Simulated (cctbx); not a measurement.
# Structure factors of SrNbO₃: free atoms against the crystal

SrNbO₃, cubic, space group Pm3̄m (No. 221), with a = 4.060 Å. Static structure factors of the conventional cell, from a PBE density from GPAW (a 550 eV cutoff and 5 × 5 × 5 k-points), are set against those of free spherical atoms at the same places. The cell and the atoms were relaxed with PBE first. The right panel gives the relative changes of the structure factors for X-rays and for electrons, without the weakest reflections.

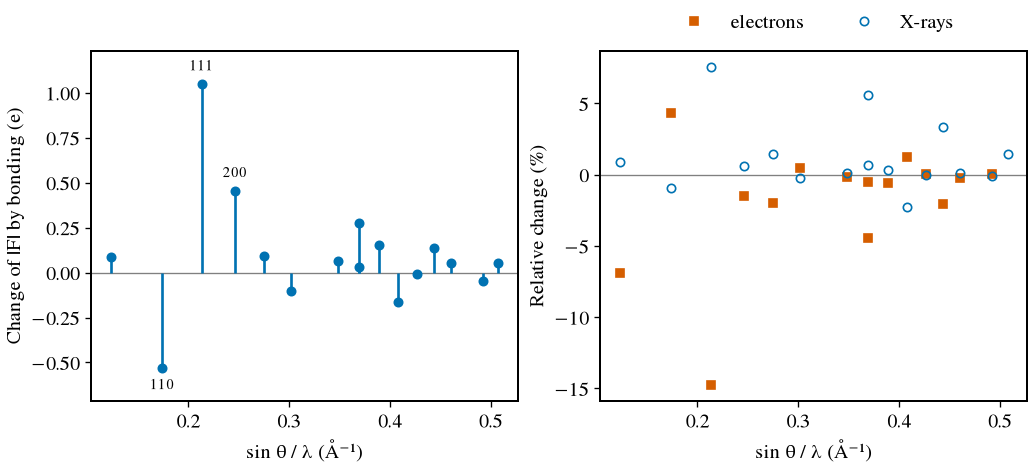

Among the reflections shown the largest change is on 111: |F| goes from 13.89 to 14.94 e, a change of +7.6 %. Past 0.35 Å⁻¹ no reflection shown changes by more than 0.28 e. Bonding rearranges the outer electrons, which are spread out and therefore scatter to small angles alone. Electrons feel the nuclei and the electrons together, and at low angles the two nearly cancel, so the same change of density weighs more: for electrons the structure factor of 111 changes by −14.8 %, for X-rays by 7.6 %.

```
reflection  d (Å)  free atoms (e)  crystal (e)  change (e)
       100  4.060            9.78         9.87       0.084
       110  2.871           58.69        58.16      −0.530
       111  2.344           13.89        14.94       1.049
       200  2.030           72.58        73.04       0.455
       210  1.816            6.33         6.42       0.091
       211  1.657           49.41        49.31      −0.102
       220  1.435           60.52        60.58       0.066
       221  1.353            4.95         4.98       0.033
```

Values given without a source come from calculations.

Wall times in the study that this comes from, which may hold more runs than are used here (SrNbO3), on shared hosts:

| program | run | level | atoms | k-mesh | cutoff | hardware | wall time |
| --- | --- | --- | --- | --- | --- | --- | --- |
| GPAW | SCF and density | PBE | 5 | 5×5×5 | 550 eV | 4 MPI ranks of AMD EPYC 9R14 (Zen 4) | 8.2 s |
| cctbx | structure factors | – | – | – | – | 1 thread of AMD EPYC 9R14 (Zen 4) | 0.34 s |

Each time is that of one step. Some steps read the files of earlier runs, which need not all be listed here.
